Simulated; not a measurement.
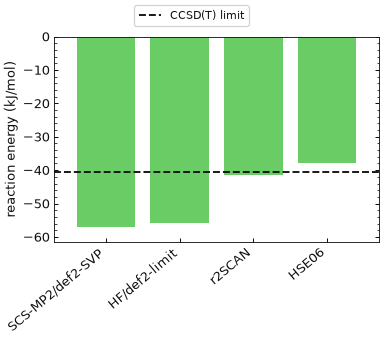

Electronic reaction energy of GeSiH₃Cl₃ ([SiH3][Ge]([Cl])([Cl])[Cl]) + HBr (Br) → GeBrCl₃ ([Cl][Ge]([Cl])([Cl])[Br]) + SiH₄ ([SiH4]) (SMILES in brackets) at several levels (functionals in def2-TZVPP unless a basis is named), isolated molecules at PBE0-D4 triple-zeta geometries, minima by their frequencies, no zero-point or thermal terms. The line is frozen-core CCSD(T) at the basis limit (MP2 extrapolated from triple and quadruple zeta, plus CCSD(T) less MP2 in a smaller set). The distance of SCS-MP2/def2-SVP to the limit includes basis error.

Which level comes closest to the line (CCSD(T) limit), and which misses most?

Answer. Closest r2SCAN (−41.6 kJ/mol), against −40.5 kJ/mol; farthest SCS-MP2/def2-SVP (−57.0 kJ/mol).

Give the values.

Answer.
```tsv
level	kJ/mol	less CCSD(T) limit
SCS-MP2/def2-SVP	−57.0	−16.5
HF/def2-limit	−55.9	−15.4
r2SCAN	−41.6	−1.1
HSE06	−38.0	2.5
CCSD(T) limit	−40.5	0.0
```

Known limits of this run: no scalar relativity up to krypton; outer-core shells are correlated without core-valence functions, which makes the correlated values less sure.
